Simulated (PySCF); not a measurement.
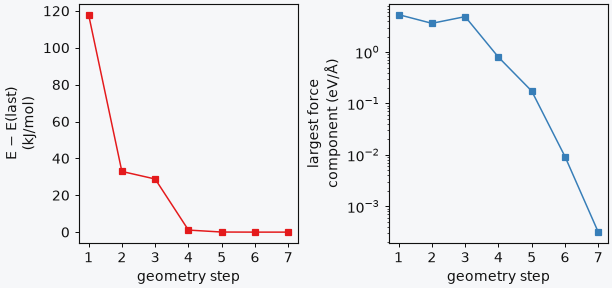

History of a geometry optimisation. The start has point group C2v, which is kept. A held symmetry can leave a saddle point.

The run: NbS$_{2}$ molecule (charge +1), by RKS-based PBE0, Nb def2-TZVP with ECP28, S def2-TZVP; non-relativistic Hamiltonian with scalar-relativistic core potentials; density fitting (PySCF 2.14.0).

Question: How did the optimisation end?

Answer: The optimisation met its thresholds at geometry 7, counting the start as the first. The energy fell by about 120 kJ/mol from the first step to the last. The largest force component goes from about 5.3 eV/Å at the start to 3 × 10⁻⁴ eV/Å at the end.

Question: By which step was nine tenths of the energy gained?

Answer: By step 4 of 7.

Run time: the PySCF run behind this (3 atoms in its input) took 16 s of wall time on 4 threads (processor not recorded).
